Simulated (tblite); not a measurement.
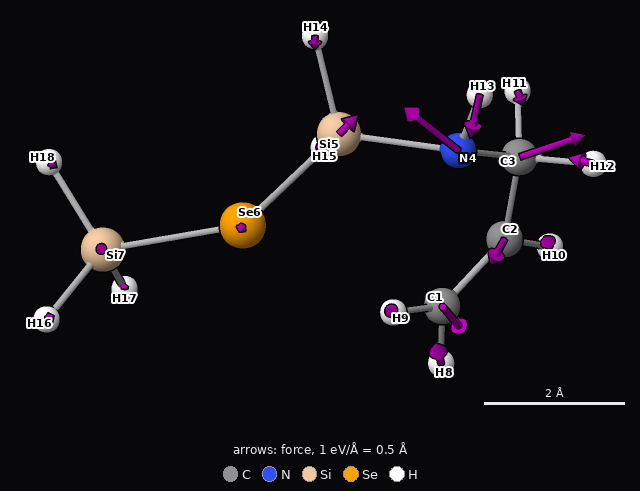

Starting geometry of C3H11NSeSi2 with the computed forces as purple arrows. The picture is a ball-and-stick view, seen at a tilt.

Level of theory: tblite, GFN2-xTB geometry optimisation, gas phase. 

Q: What follows when this structure is relaxed?

A: It isn't relaxed: the largest force vector, on N4, is 2.54 eV/Å. The final displacements have little in common with the starting forces (cosine between the two patterns 0.15). Over 209 geometry steps the energy falls by 0.662 eV. The atom that moves furthest after the best rigid fit is H13 (1.92 Å). By element the largest moves are H 1.92 Å, C 0.92 Å, Si 0.62 Å, N 0.55 Å, Se 0.21 Å. Near-neighbour distances that change, for instance: N4–Si5 1.771 → 1.703 Å, N4–H13 1.054 → 1.011 Å, C3–H12 1.138 → 1.098 Å, C1–H8 1.115 → 1.076 Å. Among the angles between lasting bonds that change: Si5–Se6–Si7 110.9° → 99.5°, Si5–N4–H13 107.7° → 118.7°, N4–Si5–Se6 113.0° → 103.2°. Among other motions, groups turn about Se6–Si7 by about 25°, Si5–Se6 by about 20°.

Timing: the GFN2-xTB geometry optimisation behind this (18 atoms in its input) took 3.3 s (wall time) on one thread of Arm Neoverse N1, with a peak memory of 0.18 GiB. The host was shared with other jobs, which can slow a run.
